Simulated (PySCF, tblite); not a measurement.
# 6,8-dibromoimidazo[1,2-a]pyrazine (C6H3Br2N3): infrared bands, NMR shifts, spin-spin couplings and electronic excitations in gas and solvents, part 2 of 2

tblite 0.8.0 and PySCF 2.14.0. Atoms count from 0. The steps go on from the part before.

### 6 J couplings: B3LYP/pcSseg-1+pcJ-1

What the job is given:

```
{"job": {"kind": "j", "xc": "B3LYP", "basis": "pcJ-1"}, "charge": 0, "multiplicity": 1}
Br     3.392075    -1.448995    -1.329487
C      1.880977    -0.509094    -0.710131
C      0.752419    -1.211471    -0.387115
N     -0.321581    -0.488174     0.058243
C     -1.571293    -0.857025     0.459820
C     -2.207293     0.328200     0.800522
N     -1.404111     1.397421     0.625382
C     -0.264793     0.906008     0.177449
C      0.966952     1.509459    -0.192665
Br     1.098616     3.373521    -0.055049
N      1.984496     0.826753    -0.614753
H      0.655565    -2.293326    -0.461332
H     -1.896790    -1.893747     0.468018
H     -3.227605     0.434228     1.169274
```

Method: B3LYP/pcJ-1 Br:pcSseg-1 indirect spin-spin coupling, non-relativistic, gas phase.

Standard output:

```text
coarse grid: 68520 points
cycle   1  E = -5542.4078018720  dE = -4.522e-02  |g| = 1.159e+00  |ddm| = 4.296e+00
cycle   2  E = -5542.2222237990  dE =  1.856e-01  |g| = 1.215e+00  |ddm| = 1.880e+00
cycle   3  E = -5542.4300530326  dE = -2.078e-01  |g| = 5.857e-01  |ddm| = 1.591e+00
cycle   4  E = -5542.5019374653  dE = -7.188e-02  |g| = 1.215e-01  |ddm| = 5.243e-01
cycle   5  E = -5542.5036038183  dE = -1.666e-03  |g| = 6.572e-02  |ddm| = 1.554e-01
cycle   6  E = -5542.5045617684  dE = -9.580e-04  |g| = 1.590e-02  |ddm| = 7.074e-02
cycle   7  E = -5542.5046070100  dE = -4.524e-05  |g| = 6.282e-03  |ddm| = 1.989e-02
cycle   8  E = -5542.5046161775  dE = -9.167e-06  |g| = 1.328e-03  |ddm| = 5.847e-03
final grid: 142488 points
cycle   9  E = -5542.5045694611  dE =  8.221e-07  |g| = 2.361e-03  |ddm| = 4.110e-03
cycle  10  E = -5542.5045651179  dE =  4.343e-06  |g| = 4.808e-03  |ddm| = 6.521e-03
cycle  11  E = -5542.5045706372  dE = -5.519e-06  |g| = 6.195e-04  |ddm| = 4.731e-03
cycle  12  E = -5542.5045707229  dE = -8.573e-08  |g| = 6.499e-05  |ddm| = 6.562e-04
cycle  13  E = -5542.5045707238  dE = -8.222e-10  |g| = 1.647e-05  |ddm| = 7.362e-05
converged SCF energy = -5542.5045707238

Indirect spin-spin couplings (Hz)
  i      j    bonds     total        FC       PSO       DSO        SD
  1 C   11 H    2      2.787     3.626    -0.933     0.094         -
  1 C   13 H    5      0.670     0.675     0.216    -0.222         -
  2 C   11 H    1    200.688   199.501    -0.108     1.294         -
  2 C   12 H    3      1.669     1.888    -0.293     0.075         -
  2 C   13 H    4      0.993     0.982     0.351    -0.341         -
  3 N   11 H    2     -3.156    -3.537     0.395    -0.014         -
  3 N   12 H    2     -4.849    -5.385     0.483     0.053         -
  3 N   13 H    3     -3.575    -3.657    -0.101     0.183         -
  4 C   11 H    3      1.769     2.001    -0.335     0.102         -
  4 C   12 H    1    202.885   201.724     0.119     1.043         -
  4 C   13 H    2     19.285    20.274    -0.668    -0.322         -
  5 C   11 H    4      0.230     0.184     0.307    -0.261         -
  5 C   12 H    2      9.990    10.969    -0.585    -0.393         -
  5 C   13 H    1    200.817   199.966    -0.132     0.983         -
  6 N   11 H    4      0.213     0.146    -0.080     0.148         -
  6 N   12 H    3     -0.505    -0.667    -0.066     0.228         -
  6 N   13 H    2    -12.162   -12.998     0.721     0.114         -
  7 C   11 H    3      4.091     4.054     0.368    -0.331         -
  7 C   12 H    3      7.016     7.062     0.402    -0.448         -
  7 C   13 H    3     14.246    14.272     0.459    -0.485         -
  8 C   11 H    4     -1.890    -1.999     0.348    -0.239         -
  8 C   12 H    4      1.261     1.168     0.342    -0.249         -
  8 C   13 H    4      0.176     0.045     0.375    -0.244         -
 10 N   11 H    3     -0.971    -1.003    -0.123     0.155         -
 10 N   12 H    5      0.241     0.251    -0.116     0.107         -
 11 H   12 H    4      0.222     0.005    -1.086     1.303         -
 12 H   13 H    3      1.381     1.495     0.877    -0.991         -
```

Run time: 1.8 min. Hardware: 1 thread of Arm Neoverse V1, shared host; peak memory 1.9 GiB.

A choice of the couplings up to four bonds, sorted by the number of bonds; isotopes 13C, 1H, 15N:

```csv
pair,bonds,J (Hz),Fermi contact (Hz),dihedral (°)
C4–H12,1,202.9,201.7,–
C5–H13,1,200.8,200.0,–
C2–H11,1,200.7,199.5,–
C4–H13,2,19.3,20.3,–
N6–H13,2,-12.2,-13.0,–
C5–H12,2,10.0,11.0,–
N3–H12,2,-4.8,-5.4,–
N3–H11,2,-3.2,-3.5,–
C1–H11,2,2.8,3.6,–
C7–H13,3,14.2,14.3,180
C7–H12,3,7.0,7.1,180
C7–H11,3,4.1,4.1,-180
N3–H13,3,-3.6,-3.7,-180
C4–H11,3,1.8,2.0,0
C2–H12,3,1.7,1.9,0
H12–H13,3,1.4,1.5,0
C8–H11,4,-1.9,-2.0,–
C8–H12,4,1.3,1.2,–
```

The spin-dipole term was not solved, so all couplings lack that part.

The response was solved for the nuclei of H alone, so couplings that need other nuclei can be missing.

Quadrupole couplings from the field gradients of the same density:

```
atom  isotope  eQq/h (MHz)     η
 Br0     79Br        605.0  0.07
 Br9     79Br        600.9  0.19
 N10      14N       -5.001  0.00
  N6      14N       -4.467  0.01
  N3      14N       -1.477  0.32
```

Joined with the shifts from before (PBE0/pcSseg-1, scaled to CDCl3), the couplings predict the line list below for 300 MHz. H–H couplings in it are scaled by factors fitted to measured ones, so they differ from the table. Couplings to quadrupolar nuclei are left out.

1H NMR δ 7.82 (s, 1H), 7.67 (d, J = 1.3 Hz, 1H), 7.35 (d, J = 1.3 Hz, 1H).

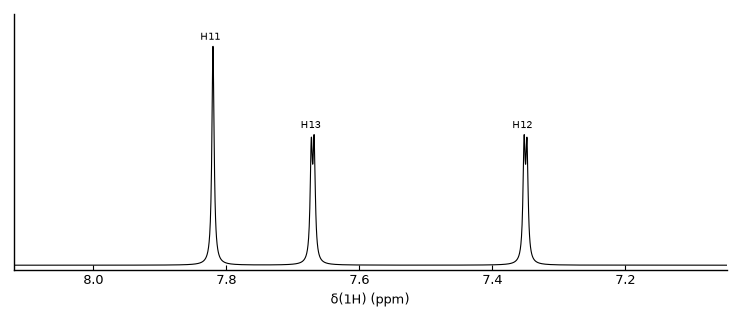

Simulated proton spectrum at 300 MHz, by exact diagonalisation of each spin system; lines 1.2 Hz wide, exchangeable protons uncoupled.

### 7 Ultraviolet spectrum: PBE0/def2-SVPD

Settings changed since step 6:

```diff
@@ -1,2 +1,2 @@
-{"job": {"kind": "j", "xc": "B3LYP", "basis": "pcJ-1"}, "charge": 0, "multiplicity": 1}
+{"job": {"kind": "uv", "xc": "PBE0", "basis": "def2-SVPD", "ip": false}, "charge": 0, "multiplicity": 1}
 Br     3.392075    -1.448995    -1.329487
```

Level: TDDFT PBE0/def2-SVPD, vertical, gas phase, core orbitals frozen in the response.

Standard output:

```text
coarse grid: 68520 points
cycle   1  E = -5540.9945344815  dE =  2.680e-01  |g| = 5.596e-01  |ddm| = 1.106e+01
cycle   2  E = -5540.8217851472  dE =  1.727e-01  |g| = 1.035e+00  |ddm| = 5.556e+00
cycle   3  E = -5541.0695807703  dE = -2.478e-01  |g| = 1.136e-01  |ddm| = 3.092e+00
cycle   4  E = -5541.0709817775  dE = -1.401e-03  |g| = 7.417e-02  |ddm| = 5.837e-01
cycle   5  E = -5541.0721884682  dE = -1.207e-03  |g| = 2.152e-02  |ddm| = 3.170e-01
cycle   6  E = -5541.0722750198  dE = -8.655e-05  |g| = 9.299e-03  |ddm| = 9.892e-02
cycle   7  E = -5541.0722969317  dE = -2.191e-05  |g| = 1.285e-03  |ddm| = 3.273e-02
cycle   8  E = -5541.0722971857  dE = -2.540e-07  |g| = 6.527e-04  |ddm| = 4.523e-03
final grid: 142488 points
cycle   9  E = -5541.0722892639  dE =  1.934e-07  |g| = 1.205e-03  |ddm| = 1.318e-02
cycle  10  E = -5541.0722880850  dE =  1.179e-06  |g| = 2.422e-03  |ddm| = 8.375e-03
cycle  11  E = -5541.0722896152  dE = -1.530e-06  |g| = 2.239e-04  |ddm| = 6.559e-03
cycle  12  E = -5541.0722896274  dE = -1.221e-08  |g| = 1.844e-05  |ddm| = 8.405e-04
cycle  13  E = -5541.0722896275  dE = -8.185e-11  |g| = 9.785e-06  |ddm| = 1.134e-04
converged SCF energy = -5541.0722896275

Static polarisability (au): isotropic 139.197, principal 76.275 158.147 183.168

Singlet excitations
state   eV       nm        f      main configurations
  1   4.1825    296.4   0.06623   H->L 0.93
  2   4.4855    276.4   0.05088   H-1->L 0.72, H->L+1 0.22
  3   4.7453    261.3   0.00028   H-2->L 0.80, H-4->L 0.11
  4   5.1088    242.7   0.00084   H-4->L 0.60, H-2->L 0.19, H-6->L 0.19
  5   5.3654    231.1   0.00005   H->L+2 0.93
  6   5.3969    229.7   0.00115   H-6->L 0.53, H-5->L 0.34, H-4->L 0.10
  7   5.4431    227.8   0.17339   H-3->L 0.81, H->L+1 0.11
  8   5.6104    221.0   0.00066   H-5->L 0.61, H-6->L 0.20, H-4->L 0.17
  9   5.6446    219.7   0.53729   H->L+1 0.57, H-3->L 0.15, H-1->L 0.14
 10   5.8596    211.6   0.08938   H-1->L+1 0.86

Triplet excitations (Tamm-Dancoff, eV): 2.9310 3.8288 4.0788 4.3170
```

It took 2.3 min on 1 thread of Arm Neoverse V1, shared host; peak memory 1.5 GiB.

Frontier orbitals and where they lie:

```
orbital     eV                        atoms
 HOMO−3  -8.58  Br9 50 %, Br0 28 %, N10 8 %
 HOMO−2  -8.32  Br9 38 %, N6 27 %, N10 14 %
 HOMO−1  -7.68    C4 22 %, C5 19 %, C7 18 %
   HOMO  -7.10   C2 19 %, Br0 14 %, C1 13 %
   LUMO  -2.17   C8 23 %, N10 16 %, C2 15 %
 LUMO+1  -1.03   C1 20 %, C7 13 %, N10 11 %
 LUMO+2  -0.49  Br0 47 %, C1 17 %, Br9 16 %
```

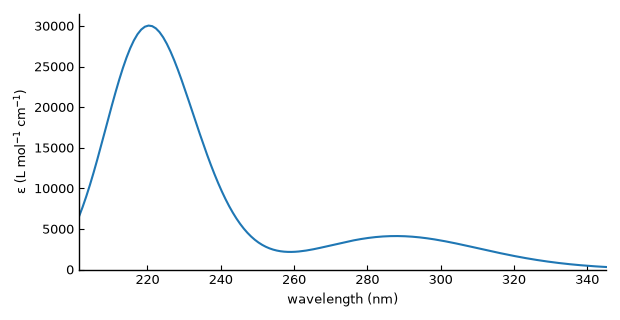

Absorption spectrum: each of the 10 states is a Gaussian band of 0.4 eV half-width at 1/e. Beyond the last state computed it falls off for lack of states.

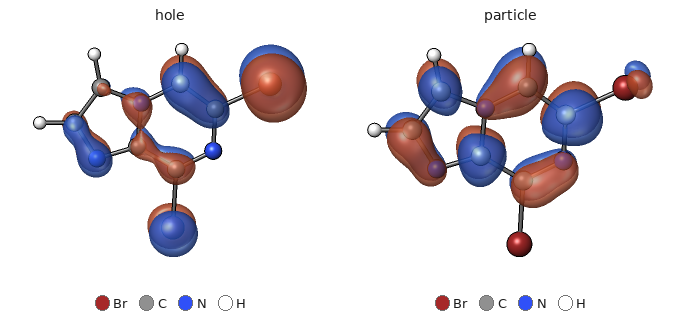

Leading natural transition orbitals of singlet state 9: the electron leaves the hole (left) for the particle orbital (right).

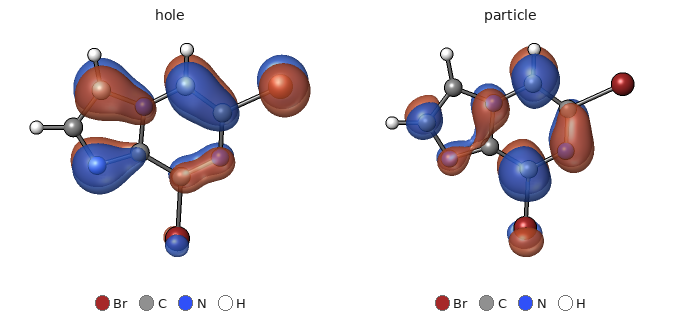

Leading natural transition orbitals of singlet state 1: the electron leaves the hole (left) for the particle orbital (right).

Further results of this job:

| property | computed |
| --- | --- |
| dipole moment (D) | 4.36 |
| polarisability (Å³) | 20.63 |
| HOMO–LUMO gap (eV) | 4.93 |
| −ε(HOMO) (eV) | 7.10 |

### 8 Nuclear shieldings: wB97X-D/pcSseg-2

Settings changed since step 7:

```diff
@@ -1,2 +1,2 @@
-{"job": {"kind": "uv", "xc": "PBE0", "basis": "def2-SVPD", "ip": false}, "charge": 0, "multiplicity": 1}
+{"job": {"kind": "nmr", "xc": "wB97X-D", "basis": "pcSseg-2", "pop": false}, "charge": 0, "multiplicity": 1}
 Br     3.392075    -1.448995    -1.329487
```

With the program's defaults for keys left out, this is: GIAO wB97X-D/pcSseg-2 NMR shielding, non-relativistic, gas phase.

Standard output:

```text
coarse grid: 68520 points
cycle   1  E = -5543.0390738641  dE =  3.493e-01  |g| = 1.459e+00  |ddm| = 3.306e+00
cycle   2  E = -5543.0007580385  dE =  3.832e-02  |g| = 1.168e+00  |ddm| = 1.558e+00
cycle   3  E = -5543.1748477762  dE = -1.741e-01  |g| = 3.276e-01  |ddm| = 9.431e-01
cycle   4  E = -5543.1964535847  dE = -2.161e-02  |g| = 9.836e-02  |ddm| = 2.750e-01
cycle   5  E = -5543.1978178175  dE = -1.364e-03  |g| = 1.686e-02  |ddm| = 8.297e-02
cycle   6  E = -5543.1978805027  dE = -6.269e-05  |g| = 1.014e-02  |ddm| = 3.760e-02
cycle   7  E = -5543.1979068173  dE = -2.631e-05  |g| = 2.147e-03  |ddm| = 2.059e-02
cycle   8  E = -5543.1979090057  dE = -2.188e-06  |g| = 1.138e-03  |ddm| = 7.359e-03
final grid: 142488 points
cycle   9  E = -5543.1974446270  dE = -5.073e-06  |g| = 1.595e-03  |ddm| = 9.070e-03
cycle  10  E = -5543.1974445244  dE =  1.027e-07  |g| = 1.794e-03  |ddm| = 2.381e-03
cycle  11  E = -5543.1974451592  dE = -6.348e-07  |g| = 2.639e-04  |ddm| = 1.363e-03
cycle  12  E = -5543.1974451817  dE = -2.252e-08  |g| = 1.203e-04  |ddm| = 2.986e-04
cycle  13  E = -5543.1974451899  dE = -8.192e-09  |g| = 4.519e-05  |ddm| = 2.874e-04
cycle  14  E = -5543.1974451913  dE = -1.463e-09  |g| = 2.445e-05  |ddm| = 8.404e-05
cycle  15  E = -5543.1974451919  dE = -5.220e-10  |g| = 7.076e-06  |ddm| = 7.487e-05
converged SCF energy = -5543.1974451919

GIAO shielding tensors (ppm)
atom      isotropic    diamagn.    paramagn.     s11        s22        s33       span
  0 Br    1963.881    3124.597   -1160.715   1407.771   1534.839   2949.034   1541.264
  1 C       35.945     252.960    -217.016    -47.663     60.508     94.990    142.652
  2 C       55.936     259.680    -203.744    -28.100     69.604    126.304    154.404
  3 N       17.101     324.109    -307.008    -72.059    -60.052    183.415    255.474
  4 C       62.645     259.698    -197.053    -10.712     69.990    128.658    139.370
  5 C       36.296     254.410    -218.114    -49.686     29.443    129.130    178.816
  6 N      -36.658     322.756    -359.415   -271.198    -84.136    245.359    516.558
  7 C       34.593     260.889    -226.296    -29.859     23.848    109.789    139.648
  8 C       20.761     252.097    -231.336    -54.281     24.688     91.875    146.156
  9 Br    1882.804    3124.491   -1241.687   1310.313   1534.898   2803.202   1492.889
 10 N      -79.463     319.877    -399.340   -317.791   -140.439    219.841    537.633
 11 H       23.241      31.002      -7.761     16.532     22.962     30.229     13.697
 12 H       23.754      31.607      -7.853     19.525     24.736     27.001      7.476
 13 H       23.384      30.731      -7.347     19.608     24.655     25.890      6.282
```

Run time: 5.3 min. Hardware: 1 thread of Arm Neoverse V1, shared host; peak memory 3.7 GiB.

Key values: δ C8 163.7, C7 149.8, C1 148.5, C5 148.1, H11 8.12, H13 7.97 ppm.

### 9 NMR shieldings: PBE0/pcSseg-1 in dichloromethane

Settings changed since step 8:

```diff
@@ -1,2 +1,2 @@
-{"job": {"kind": "nmr", "xc": "wB97X-D", "basis": "pcSseg-2", "pop": false}, "charge": 0, "multiplicity": 1}
+{"job": {"kind": "nmr", "xc": "PBE0", "basis": "pcSseg-1", "solvent": "dichloromethane", "pop": true}, "charge": 0, "multiplicity": 1}
 Br     3.392075    -1.448995    -1.329487
```

Level: GIAO PBE0/pcSseg-1 NMR shielding, non-relativistic, IEF-PCM dichloromethane.

Standard output:

```text
coarse grid: 68520 points
cycle   1  E = -5541.2797610177  dE =  6.161e-02  |g| = 1.082e+00  |ddm| = 4.340e+00
cycle   2  E = -5541.1819270084  dE =  9.783e-02  |g| = 9.881e-01  |ddm| = 1.383e+00
cycle   3  E = -5541.3240844575  dE = -1.422e-01  |g| = 4.232e-01  |ddm| = 1.135e+00
cycle   4  E = -5541.3621970427  dE = -3.811e-02  |g| = 7.703e-02  |ddm| = 3.633e-01
cycle   5  E = -5541.3628795842  dE = -6.825e-04  |g| = 2.607e-02  |ddm| = 7.291e-02
cycle   6  E = -5541.3630255158  dE = -1.459e-04  |g| = 6.752e-03  |ddm| = 2.596e-02
cycle   7  E = -5541.3630325609  dE = -7.045e-06  |g| = 2.438e-03  |ddm| = 7.354e-03
final grid: 142488 points
cycle   8  E = -5541.3630379740  dE =  2.926e-06  |g| = 4.237e-03  |ddm| = 6.401e-03
cycle   9  E = -5541.3630278382  dE =  1.014e-05  |g| = 7.624e-03  |ddm| = 1.070e-02
cycle  10  E = -5541.3630423951  dE = -1.456e-05  |g| = 4.321e-04  |ddm| = 6.956e-03
cycle  11  E = -5541.3630424386  dE = -4.346e-08  |g| = 5.155e-05  |ddm| = 4.108e-04
cycle  12  E = -5541.3630424391  dE = -5.448e-10  |g| = 1.734e-05  |ddm| = 5.743e-05
converged SCF energy = -5541.3630424391

GIAO shielding tensors (ppm)
atom      isotropic    diamagn.    paramagn.     s11        s22        s33       span
  0 Br    1982.773    3119.655   -1136.881   1454.241   1563.539   2930.539   1476.298
  1 C       43.927     252.807    -208.879    -32.608     70.710     93.680    126.287
  2 C       57.540     247.327    -189.787    -21.930     63.934    130.618    152.548
  3 N       20.567     335.601    -315.035    -64.904    -55.493    182.098    247.001
  4 C       62.546     249.233    -186.687     -6.576     63.171    131.044    137.620
  5 C       41.365     256.516    -215.150    -38.349     31.673    130.772    169.121
  6 N      -17.799     334.437    -352.236   -234.062    -67.552    248.218    482.281
  7 C       41.842     253.545    -211.703    -20.496     32.521    113.501    133.997
  8 C       32.743     248.620    -215.877    -37.261     44.812     90.679    127.940
  9 Br    1928.131    3119.058   -1190.927   1377.563   1609.524   2797.305   1419.743
 10 N      -60.772     331.342    -392.114   -281.607   -120.777    220.067    501.674
 11 H       22.704      29.048      -6.344     15.645     23.357     29.111     13.466
 12 H       23.170      29.626      -6.456     18.564     24.664     26.284      7.720
 13 H       23.193      29.437      -6.244     19.062     24.833     25.683      6.621
```

Run time: 71 s. Hardware: 1 thread of Arm Neoverse V1, shared host; peak memory 1.8 GiB.

Key values: δ C8 152.6, C5 144.0, C7 143.5, C1 141.4, H11 8.54, H12 8.07 ppm.

### 10 Shielding tensors: PBE0/pcSseg-1 in dimethylsulfoxide

Settings changed since step 9:

```diff
@@ -1,2 +1,2 @@
-{"job": {"kind": "nmr", "xc": "PBE0", "basis": "pcSseg-1", "solvent": "dichloromethane", "pop": true}, "charge": 0, "multiplicity": 1}
+{"job": {"kind": "nmr", "xc": "PBE0", "basis": "pcSseg-1", "solvent": "dimethylsulfoxide", "pop": false}, "charge": 0, "multiplicity": 1}
 Br     3.392075    -1.448995    -1.329487
```

With the program's defaults for keys left out, this is: GIAO PBE0/pcSseg-1 NMR shielding, non-relativistic, IEF-PCM dimethylsulfoxide.

Standard output:

```text
coarse grid: 68520 points
cycle   1  E = -5541.2833709738  dE =  5.804e-02  |g| = 1.080e+00  |ddm| = 4.340e+00
cycle   2  E = -5541.1918875280  dE =  9.148e-02  |g| = 9.722e-01  |ddm| = 1.342e+00
cycle   3  E = -5541.3285160509  dE = -1.366e-01  |g| = 4.128e-01  |ddm| = 1.094e+00
cycle   4  E = -5541.3646737254  dE = -3.616e-02  |g| = 7.517e-02  |ddm| = 3.505e-01
cycle   5  E = -5541.3653228491  dE = -6.491e-04  |g| = 2.423e-02  |ddm| = 6.901e-02
cycle   6  E = -5541.3654498111  dE = -1.270e-04  |g| = 6.335e-03  |ddm| = 2.357e-02
cycle   7  E = -5541.3654561701  dE = -6.359e-06  |g| = 2.148e-03  |ddm| = 6.701e-03
final grid: 142488 points
cycle   8  E = -5541.3654625779  dE =  2.093e-06  |g| = 3.652e-03  |ddm| = 5.627e-03
cycle   9  E = -5541.3654554988  dE =  7.079e-06  |g| = 6.441e-03  |ddm| = 9.000e-03
cycle  10  E = -5541.3654658319  dE = -1.033e-05  |g| = 3.638e-04  |ddm| = 5.806e-03
cycle  11  E = -5541.3654658630  dE = -3.110e-08  |g| = 4.225e-05  |ddm| = 3.465e-04
cycle  12  E = -5541.3654658633  dE = -3.511e-10  |g| = 1.624e-05  |ddm| = 4.792e-05
converged SCF energy = -5541.3654658633

GIAO shielding tensors (ppm)
atom      isotropic    diamagn.    paramagn.     s11        s22        s33       span
  0 Br    1986.547    3119.561   -1133.014   1457.486   1569.547   2932.608   1475.122
  1 C       44.304     252.940    -208.637    -32.284     71.555     93.640    125.924
  2 C       56.628     247.011    -190.383    -22.977     61.888    130.973    153.949
  3 N       19.812     335.527    -315.715    -66.289    -56.390    182.114    248.403
  4 C       61.670     248.845    -187.175     -7.698     61.547    131.162    138.860
  5 C       41.335     256.558    -215.223    -38.322     31.423    130.905    169.227
  6 N      -15.141     334.979    -350.120   -227.610    -66.165    248.352    475.962
  7 C       41.779     253.491    -211.712    -20.485     32.217    113.604    134.089
  8 C       33.497     248.708    -215.210    -36.730     46.682     90.540    127.270
  9 Br    1938.714    3119.079   -1180.366   1392.125   1617.874   2806.143   1414.018
 10 N      -59.120     331.708    -390.828   -276.888   -120.176    219.704    496.593
 11 H       22.595      28.909      -6.314     15.514     23.289     28.981     13.467
 12 H       23.060      29.489      -6.429     18.400     24.596     26.184      7.785
 13 H       23.163      29.401      -6.237     19.001     24.827     25.662      6.661
```

Wall time 59 s (1 thread of Arm Neoverse V1, shared host); peak memory 1.8 GiB.

In short: δ C8 152.0, C5 144.1, C7 143.7, C1 141.2, H11 8.64, H12 8.18 ppm.

### 11 Side by side: NMR shifts

Shifts (ppm) of some atoms, chosen among heavy atoms and hydrogens apart, with basis size and wall time:

```csv
run,C8,C1,C7,H11,H12,N10,N6,functions,time
PBE0/pcSseg-1,155.2,142.6,142.2,8.03,7.53,334.5,296.7,250,88 s
wB97X-D/pcSseg-2,163.7,148.5,149.8,8.12,7.60,339.5,296.7,492,5.3 min
PBE0/pcSseg-1 in dichloromethane,152.6,141.4,143.5,8.54,8.07,328.9,286.0,250,71 s
PBE0/pcSseg-1 in dimethylsulfoxide,152.0,141.2,143.7,8.64,8.18,327.7,283.7,250,59 s
```

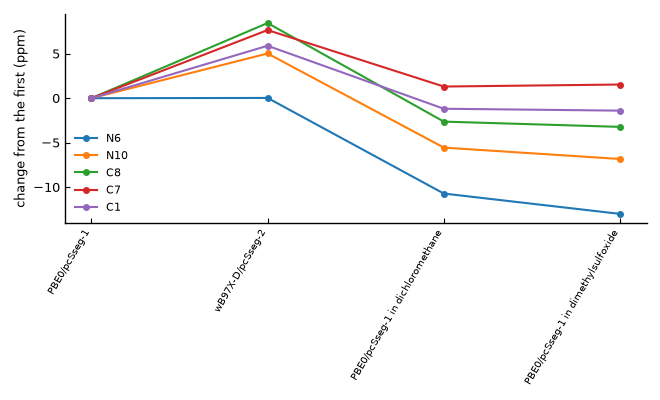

How five of the tabulated atoms move from run to run.

The continuum's effect on the ground state:

```csv
solvent,ε,polarisation energy (Eh),μ (D)
dichloromethane,8.93,-0.0150,6.16
dimethylsulfoxide,46.83,-0.0187,6.52
```

### 12 Results

This closing draws on all 2 parts.

| quantity | value |
| --- | --- |
| strongest single infrared mode (GFN2-xTB) | 1510 cm⁻¹, 223 km/mol |
| zero-point energy (GFN2-xTB) | 51.7 kcal/mol |
| point group | Cs |
| rotational constants (main isotopes) | 0.81, 0.36, 0.25 GHz |
| 13C shifts against TMS (PBE0/pcSseg-1) | 155.2, 142.6, 142.5, 142.2, 122.6, 117.7 ppm |
| 1H shifts against TMS (PBE0/pcSseg-1) | 8.03, 7.87, 7.53 ppm |
| 79Br shifts against HBr (PBE0/pcSseg-1) | 710, 626 ppm |
| 15N shifts against NH3 (PBE0/pcSseg-1) | 334.5, 296.7, 241.5 ppm |
| surface potential, least and greatest | -1.66 V and 1.91 V |
| largest coupling of the table (B3LYP/pcSseg-1+pcJ-1) | 1J(C,H) C4–H12, 202.9 Hz |
| lowest singlet (PBE0/def2-SVPD) | 4.18 eV (296 nm), f = 0.066 |
| brightest single state of those computed | state 9, 5.64 eV, f = 0.537 |
| lowest triplet | 2.93 eV |
| range of the shift of N6 (PBE0/pcSseg-1 runs) | 283.7 to 296.7 ppm |

What this shows: Over 20 steps the energy fell by 0.421 eV; of the close pairs, C8–N10 changed most, 1.355 to 1.300 Å (GFN2-xTB). No mode is imaginary among the 36: a minimum at this level. The strongest single mode, at 1510 cm⁻¹, is spread over several atoms, N3, C7, C2, N6 among them. GFN2-xTB is a fitted tight-binding method: band positions and strengths are rough. Its intensities can rank the bands wrongly. C1, C8 stand next to heavy halogen, whose spin-orbit shielding this run leaves out, so the computed shift lies too far downfield, most of all for carbon beside Br or I. NICS(1)zz of -18 ppm above the planar ring from C1 marks a diatropic (aromatic) ring current. NICS(1)zz of -37 ppm above the planar ring from N3 marks a diatropic (aromatic) ring current. Of the pairs tabulated at B3LYP/pcSseg-1+pcJ-1, C4–H12 couples most strongly (202.9 Hz; Fermi contact 201.7 Hz). The first singlet state (HOMO→LUMO 0.93) lies at 4.18 eV and is bright; of the 10 states computed, the strongest absorption comes from state 9 at 5.64 eV. The lowest triplet lies 1.25 eV below the lowest singlet (triplets in Tamm-Dancoff, singlets in full TDDFT). Spin-orbit coupling is left out, which matters for shieldings and couplings at and beside the heavy atoms.
